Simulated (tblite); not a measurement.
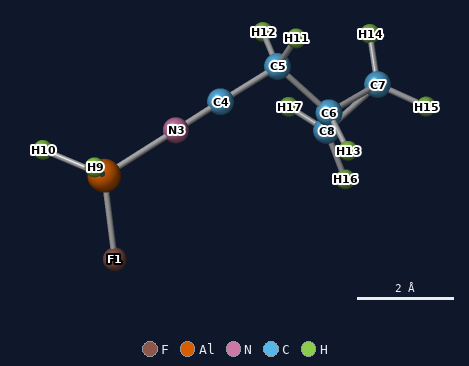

*The structure as given in the input (ball-and-stick view, seen at a tilt; atoms are numbered from 1 in the order of the input). Sticks mark near contacts.*

Bond lengths as drawn: Al–F 1.80 Å, Al–H 1.58 to 1.61 Å, Al–N 1.85 Å, C–C 1.46 to 1.53 Å, C–H 1.11 to 1.12 Å and C–N 1.17 Å.

**Geometry relaxation, with input and output: C5H9AlFN**

System: C5H9AlFN.
Method: GFN2-xTB geometry optimisation, gas phase (tblite 0.8.0).

Input
```
{"job": {"kind": "relax", "xc": "GFN2-xTB", "basis": "xTB"}, "charge": 0, "multiplicity": 1}
F      3.722700     1.347800     1.615700
Al     3.755800     0.216800     0.212200
N      2.026900    -0.251300    -0.259100
C      0.935600    -0.523300    -0.569400
C     -0.434400    -0.889100    -0.930200
C     -1.420700    -0.300000     0.076300
C     -2.832800    -0.105800    -0.441500
C     -1.924200     1.102700    -0.228600
H      4.567100    -1.108700     0.637100
H      4.483800     0.912500    -1.010200
H     -0.531600    -1.994900    -0.934200
H     -0.630200    -0.527000    -1.968600
H     -1.344200    -0.562400     1.165800
H     -3.003900    -0.365100    -1.507700
H     -3.627500    -0.204400     0.337000
H     -2.186200     1.704900     0.675000
H     -1.563300     1.559100    -1.173600
```

The first line tells a small driver script what to run in tblite; the rest is the geometry in Å.

Launched with:
```bash
OMP_NUM_THREADS=1 python <driver script> task.json out
```

Log
```
step      E/eV     max force
  0    -654.46217    3.820
  1    -654.78348    6.477
  2    -654.98077    5.211
  3    -655.20457    0.610
  4    -655.23177    0.416
  5    -655.26987    0.490
  6    -655.28352    0.358
  7    -655.29518    0.302
  8    -655.29999    0.222
  9    -655.30361    0.145
 10    -655.30659    0.128
 11    -655.31011    0.161
 12    -655.31385    0.165
 13    -655.31791    0.151
 14    -655.32152    0.140
 15    -655.32399    0.103
 16    -655.32531    0.075
 17    -655.32607    0.090
 18    -655.32671    0.082
 19    -655.32730    0.059
 20    -655.32774    0.051
 21    -655.32802    0.032
 22    -655.32820    0.027
 23    -655.32832    0.028
 24    -655.32845    0.026
 25    -655.32857    0.025
 26    -655.32866    0.021
 27    -655.32872    0.019
 28    -655.32878    0.019
 29    -655.32887    0.023
 30    -655.32896    0.025
 31    -655.32904    0.018
 32    -655.32909    0.013
 33    -655.32911    0.011
 34    -655.32914    0.013
 35    -655.32917    0.014
 36    -655.32920    0.017
 37    -655.32924    0.021
 38    -655.32928    0.020
 39    -655.32933    0.025
 40    -655.32940    0.023
 41    -655.32947    0.023
 42    -655.32955    0.031
 43    -655.32964    0.028
 44    -655.32973    0.021
 45    -655.32979    0.017
 46    -655.32983    0.014
 47    -655.32987    0.018
 48    -655.32992    0.016
 49    -655.32997    0.015
 50    -655.33001    0.017
 51    -655.33005    0.014
 52    -655.33009    0.017
 53    -655.33014    0.021
 54    -655.33020    0.019
 55    -655.33027    0.021
 56    -655.33034    0.019
 57    -655.33043    0.023
 58    -655.33050    0.025
 59    -655.33057    0.022
 60    -655.33062    0.021
 61    -655.33069    0.021
 62    -655.33076    0.024
 63    -655.33085    0.025
 64    -655.33095    0.035
 65    -655.33106    0.044
 66    -655.33125    0.047
 67    -655.33155    0.062
 68    -655.33196    0.072
 69    -655.33241    0.054
 70    -655.33283    0.061
 71    -655.33325    0.066
 72    -655.33374    0.150
 73    -655.33458    0.165
 74    -655.33579    0.140
 75    -655.33770    0.387
 76    -655.33838    0.269
 77    -655.34011    0.098
 78    -655.34157    0.220
 79    -655.34303    0.221
 80    -655.34469    0.044
 81    -655.34495    0.100
 82    -655.34514    0.029
 83    -655.34536    0.035
 84    -655.34568    0.062
 85    -655.34590    0.041
 86    -655.34605    0.033
 87    -655.34617    0.024
 88    -655.34628    0.027
 89    -655.34642    0.026
 90    -655.34660    0.030
 91    -655.34677    0.025
 92    -655.34689    0.024
 93    -655.34697    0.024
 94    -655.34707    0.036
 95    -655.34722    0.054
 96    -655.34741    0.070
 97    -655.34762    0.060
 98    -655.34786    0.042
 99    -655.34822    0.050
100    -655.34886    0.127
101    -655.34979    0.165
102    -655.35083    0.239
103    -655.35169    0.130
104    -655.35274    0.099
105    -655.35375    0.086
106    -655.35494    0.267
107    -655.35562    0.085
108    -655.35653    0.092
109    -655.35711    0.099
110    -655.35802    0.072
111    -655.35891    0.096
112    -655.36023    0.196
113    -655.36167    0.125
114    -655.36375    0.111
115    -655.36522    0.124
116    -655.36662    0.179
117    -655.36760    0.114
118    -655.36885    0.097
119    -655.36957    0.093
120    -655.37056    0.066
121    -655.37127    0.051
122    -655.37155    0.049
123    -655.37179    0.052
124    -655.37191    0.021
125    -655.37198    0.022
126    -655.37203    0.016
127    -655.37208    0.016
128    -655.37215    0.017
129    -655.37221    0.020
130    -655.37226    0.018
131    -655.37229    0.011
132    -655.37231    0.015
133    -655.37232    0.016
134    -655.37234    0.022
135    -655.37236    0.018
136    -655.37237    0.012
137    -655.37238    0.007
```

Trajectory as extended XYZ (Å, eV, eV/Å), 6 of the 138 frames kept, from step=0 to step=137
```
17
Properties=species:S:1:pos:R:3:forces:R:3 step=0 energy=-654.46217
F     3.7227    1.3478    1.6157   -0.4210  -1.2660  -1.5710
Al    3.7558    0.2168    0.2122    2.9320   1.4510   1.9730
N     2.0269   -0.2513   -0.2591   -3.1080  -0.7210  -0.8480
C     0.9356   -0.5233   -0.5694    0.7280  -0.0250   0.1810
C    -0.4344   -0.8891   -0.9302    0.9530  -0.0770   0.3200
C    -1.4207   -0.3000    0.0763   -0.6050   0.5850   0.2160
C    -2.8328   -0.1058   -0.4415    0.2040   0.4860   0.3680
C    -1.9242    1.1027   -0.2286   -0.4460  -0.5610   0.2870
H     4.5671   -1.1087    0.6371   -0.7510   0.2060  -0.1510
H     4.4838    0.9125   -1.0102   -0.6550  -0.1120   0.0340
H    -0.5316   -1.9949   -0.9342    0.2410   0.4180  -0.0070
H    -0.6302   -0.5270   -1.9686    0.0790  -0.1280   0.7350
H    -1.3442   -0.5624    1.1658    0.2980   0.0800  -1.3600
H    -3.0039   -0.3651   -1.5077   -0.3100   0.0050   1.2100
H    -3.6275   -0.2044    0.3370    0.5490  -0.2040  -1.2960
H    -2.1862    1.7049    0.6750    0.5380  -0.1840  -1.3270
H    -1.5633    1.5591   -1.1736   -0.2250   0.0480   1.2350
17
Properties=species:S:1:pos:R:3:forces:R:3 step=27 energy=-655.32872
F     3.5467    1.2667    1.5237   -0.0010   0.0030   0.0060
Al    3.8935    0.2484    0.2603    0.0040  -0.0050  -0.0030
N     2.0070   -0.2206   -0.2244   -0.0170   0.0030  -0.0010
C     0.9471   -0.5216   -0.5369   -0.0120   0.0010  -0.0060
C    -0.3841   -0.8878   -0.9026   -0.0070  -0.0010  -0.0050
C    -1.4036   -0.2749    0.0481   -0.0030  -0.0050  -0.0070
C    -2.8117   -0.0901   -0.4339    0.0020  -0.0010   0.0050
C    -1.9305    1.1022   -0.2196    0.0100  -0.0040   0.0040
H     4.4233   -1.1562    0.6242   -0.0050  -0.0070   0.0130
H     4.3429    0.9084   -1.0615   -0.0030   0.0160  -0.0090
H    -0.4529   -1.9813   -0.8876   -0.0050   0.0020   0.0060
H    -0.5676   -0.5438   -1.9249    0.0000  -0.0010  -0.0030
H    -1.2601   -0.5666    1.0807    0.0060   0.0080  -0.0120
H    -3.0496   -0.3756   -1.4476    0.0150  -0.0020   0.0040
H    -3.6151   -0.2719    0.2624    0.0020   0.0020   0.0040
H    -2.1262    1.7461    0.6229    0.0040  -0.0030   0.0020
H    -1.5660    1.6307   -1.0874    0.0100  -0.0060   0.0030
17
Properties=species:S:1:pos:R:3:forces:R:3 step=55 energy=-655.33027
F     3.5262    1.2809    1.5409   -0.0070  -0.0080  -0.0080
Al    3.8624    0.2679    0.2702    0.0000  -0.0060   0.0020
N     1.9834   -0.1882   -0.2473   -0.0070   0.0060  -0.0050
C     0.9358   -0.5238   -0.5659    0.0050  -0.0150  -0.0040
C    -0.3907   -0.9153   -0.9208   -0.0030  -0.0010   0.0060
C    -1.3923   -0.2918    0.0416   -0.0160  -0.0130   0.0030
C    -2.8011   -0.0767   -0.4229   -0.0100   0.0130  -0.0040
C    -1.8924    1.0963   -0.2159    0.0110   0.0010  -0.0010
H     4.3626   -1.1499    0.6334   -0.0010   0.0090   0.0010
H     4.3239    0.9335   -1.0450    0.0110   0.0050   0.0010
H    -0.4530   -2.0083   -0.8888    0.0090   0.0040   0.0010
H    -0.5896   -0.5852   -1.9448   -0.0020  -0.0030   0.0080
H    -1.2420   -0.5876    1.0715    0.0080  -0.0070   0.0040
H    -3.0558   -0.3542   -1.4343    0.0100  -0.0010  -0.0080
H    -3.6006   -0.2437    0.2813    0.0030   0.0000   0.0120
H    -2.0604    1.7433    0.6301   -0.0110  -0.0010  -0.0020
H    -1.5232    1.6148   -1.0872   -0.0010   0.0170  -0.0050
17
Properties=species:S:1:pos:R:3:forces:R:3 step=82 energy=-655.34514
F     3.0513    1.2454    1.4986   -0.0060   0.0020  -0.0140
Al    3.6830    0.3490    0.2496   -0.0040   0.0130  -0.0050
N     1.9548   -0.0339   -0.6952   -0.0130  -0.0230   0.0120
C     0.9165   -0.5127   -0.7780    0.0100  -0.0040  -0.0120
C    -0.4021   -1.0465   -0.9081    0.0090   0.0010  -0.0120
C    -1.3458   -0.3570    0.0674   -0.0080   0.0010  -0.0080
C    -2.7236    0.0099   -0.3962   -0.0020   0.0000   0.0100
C    -1.7065    1.0813   -0.1527   -0.0060  -0.0060  -0.0020
H     4.0371   -1.1143    0.6193   -0.0010  -0.0100  -0.0060
H     4.4962    1.0953   -0.8249    0.0020  -0.0010   0.0270
H    -0.3721   -2.1235   -0.7168    0.0170   0.0090  -0.0210
H    -0.7341   -0.8823   -1.9381    0.0030  -0.0090  -0.0030
H    -1.2264   -0.6928    1.0889    0.0010   0.0240   0.0030
H    -2.9936   -0.2079   -1.4189   -0.0060  -0.0170   0.0130
H    -3.5418   -0.1004    0.2974   -0.0050   0.0070   0.0170
H    -1.8131    1.7155    0.7126   -0.0090   0.0060  -0.0060
H    -1.2866    1.5868   -1.0089    0.0180   0.0060   0.0090
17
Properties=species:S:1:pos:R:3:forces:R:3 step=110 energy=-655.35802
F     2.6497    1.1717    1.4414   -0.0040  -0.0170  -0.0100
Al    3.5415    0.3413    0.3072    0.0110   0.0250   0.0270
N     2.0220   -0.1584   -0.8934    0.0400   0.0200   0.0050
C     0.9560   -0.5801   -0.9218   -0.0630  -0.0210  -0.0290
C    -0.3951   -1.0356   -0.9877    0.0050   0.0150  -0.0210
C    -1.2310   -0.3166    0.0628    0.0080  -0.0050   0.0010
C    -2.6610   -0.0086   -0.2636   -0.0090  -0.0010   0.0000
C    -1.6509    1.0960   -0.2070    0.0050   0.0150   0.0030
H     3.8910   -1.1196    0.6900    0.0420  -0.0020   0.0270
H     4.4930    1.1875   -0.5571   -0.0130  -0.0280   0.0020
H    -0.4249   -2.1201   -0.8450    0.0270   0.0170   0.0320
H    -0.7763   -0.8054   -1.9873   -0.0290  -0.0270  -0.0240
H    -0.9823   -0.5847    1.0813    0.0120  -0.0020  -0.0240
H    -3.0333   -0.3100   -1.2314   -0.0260   0.0090   0.0050
H    -3.3958   -0.0861    0.5232    0.0330   0.0180  -0.0080
H    -1.6816    1.7912    0.6159   -0.0060  -0.0190   0.0340
H    -1.3280    1.5495   -1.1318   -0.0320   0.0030  -0.0210
17
Properties=species:S:1:pos:R:3:forces:R:3 step=137 energy=-655.37238
F     2.2547    1.0298    1.3817    0.0010  -0.0020  -0.0030
Al    3.3865    0.2989    0.4007    0.0010   0.0000   0.0030
N     2.0970   -0.3033   -1.0220   -0.0060  -0.0030  -0.0020
C     0.9993   -0.6323   -1.0894    0.0020  -0.0030   0.0020
C    -0.3790   -0.9990   -1.1159    0.0040  -0.0010  -0.0020
C    -1.0947   -0.2457   -0.0019   -0.0030   0.0010   0.0000
C    -2.5738   -0.0295   -0.1092    0.0000   0.0020   0.0000
C    -1.6331    1.1254   -0.2730   -0.0030  -0.0020   0.0010
H     3.8345   -1.1032    0.8832    0.0010   0.0040   0.0010
H     4.3616    1.2293   -0.3391   -0.0010   0.0010   0.0000
H    -0.4577   -2.0809   -0.9665   -0.0010   0.0010  -0.0010
H    -0.8079   -0.7464   -2.0897    0.0000  -0.0010   0.0000
H    -0.6767   -0.4344    0.9782    0.0010   0.0000   0.0010
H    -3.0829   -0.4025   -0.9852    0.0000  -0.0010  -0.0010
H    -3.1626   -0.0945    0.7922   -0.0010   0.0020  -0.0020
H    -1.5712    1.8607    0.5128    0.0030  -0.0010   0.0010
H    -1.5009    1.5399   -1.2611    0.0000   0.0030   0.0030
```

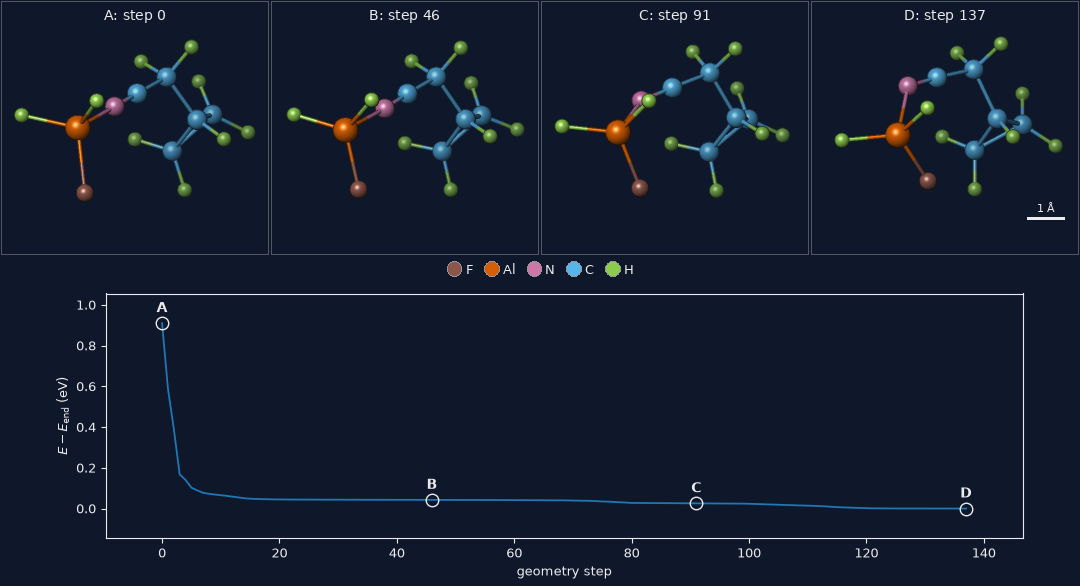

*Frames of the relaxation (ball-and-stick view, seen at a tilt) above the curves, on which the letters mark them (steps are counted from 0).*

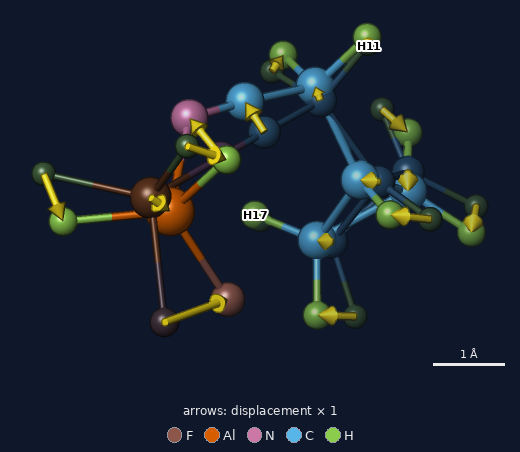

*Start (faint) and end (solid) with the displacements as yellow arrows, at true length (ball-and-stick view, seen at a tilt). The two geometries are laid on each other by the best rigid fit.*

After 137 geometry steps the energy has fallen by 0.910 eV. Largest force component: 3.1 eV/Å at the start, 0.006 eV/Å at the end. The atom that moves furthest after the best rigid fit is F1 (1.52 Å). Largest moves by element: F 1.52 Å, N 0.77 Å, H 0.77 Å, C 0.54 Å, Al 0.42 Å. Distances before and after: Al2–N3 1.852 → 2.012 Å, F1–Al2 1.803 → 1.667 Å, Al2–H9 1.611 → 1.549 Å, Al2–H10 1.584 → 1.537 Å. Among the angles that change: Al2–N3–C4 178.7° → 137.7°, F1–Al2–N3 109.8° → 96.4°, N3–Al2–H9 109.2° → 97.7°. (Atoms are counted from 1 in the order of the input.)

Results in brief

```tsv
quantity	value
outcome	converged
total energy	−655.3724 eV
hardware	1 CPU thread, shared host
wall time	2.9 s
peak memory	0.18 GiB
```

Hardware: one thread of Intel Xeon at 2.5 GHz. The machine was shared with other jobs.
